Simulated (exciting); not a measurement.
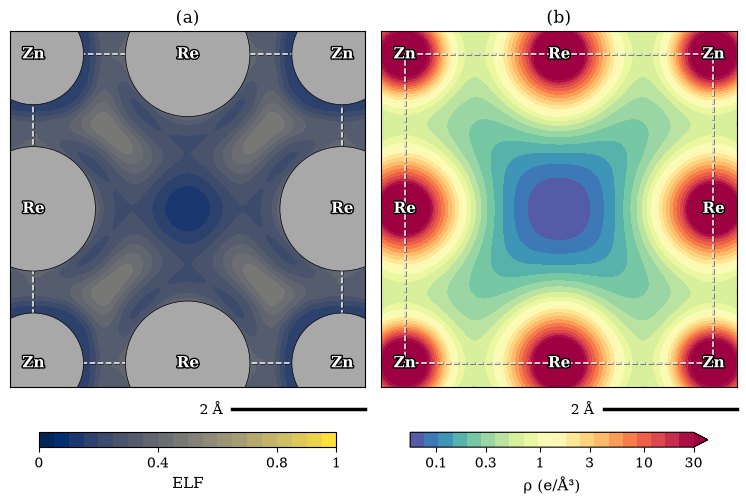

Figure. ZnRe2. (a) electron localisation function; (b) electron density on the (001) plane of the conventional cell. Grey discs cover the atomic cores in the ELF map.

Space group I4/mmm; a generated structure, not necessarily the stable one.

Method: exciting sodium, Kohn-Sham DFT of a periodic cell, PBE, all-electron LAPW+lo, shipped species files.

The calculation treats all electrons.

Question: What does the map show?

Answer: The plane passes through Zn and Re nuclei.
Zn–Re (2.32 Å): the density is about 0.63 e/Å³ at the midpoint; the ELF is about 0.35 at the midpoint.
Between the atoms the lowest density in this plane is 0.06 e/Å³.

Cost: the PBE single point behind this (3 atoms in its input) took 12 min on one thread of Arm Neoverse V2. Launch command: `OMP_NUM_THREADS=1 exciting_smp`. The host was shared with other jobs, which can slow a run.
